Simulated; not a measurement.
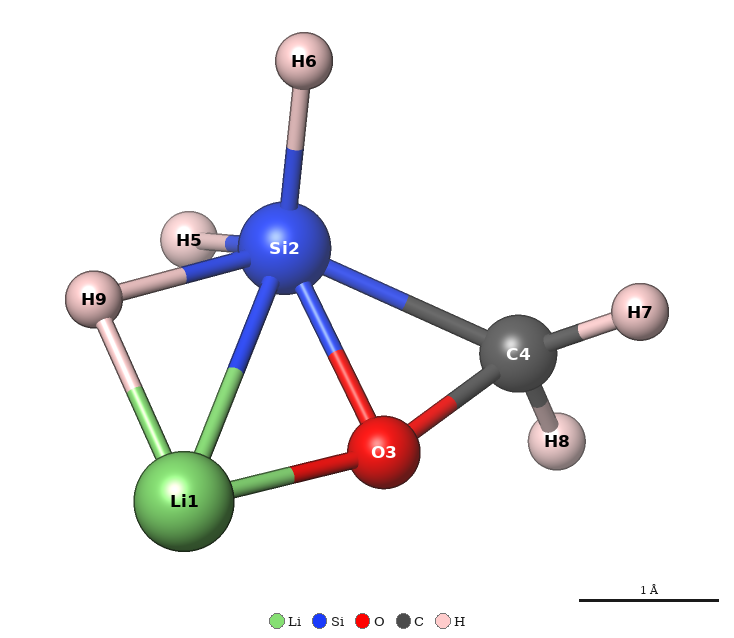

Orthographic view. Depth is shown by fading: the farther an atom, the more it takes the colour of the background. The geometry was computed by an optimisation with PBE0-D4/def2-TZVP. No frequency run is at hand to confirm it as a minimum.

Write a Z-matrix (Å, degrees) in the order of the atom numbers, with these reference atoms: 2 to 1; 3 to 1, 2; 4 to 3, 1, 2; 5 to 2, 3, 4; 6 to 2, 5, 4; 7 to 4, 3, 1; 8 to 4, 7, 3; 9 to 2, 5, 6.

```
Li 
Si   1   2.481
O    1   1.709   2    45.4
C    3   1.491   1   160.1   2     0.2
H    2   1.492   3   123.7   4    86.6
H    2   1.492   5   112.1   4   121.5
H    4   1.091   3   110.2   1   118.2
H    4   1.091   7   111.2   3  -122.5
H    2   1.648   5    94.2   6    96.1
```

Timing: the PBE0-D4/def2-TZVP run behind this (9 atoms in its input) took 21 s of wall time on 2 threads of Arm Neoverse V2. The host was shared, and the program was a development build.
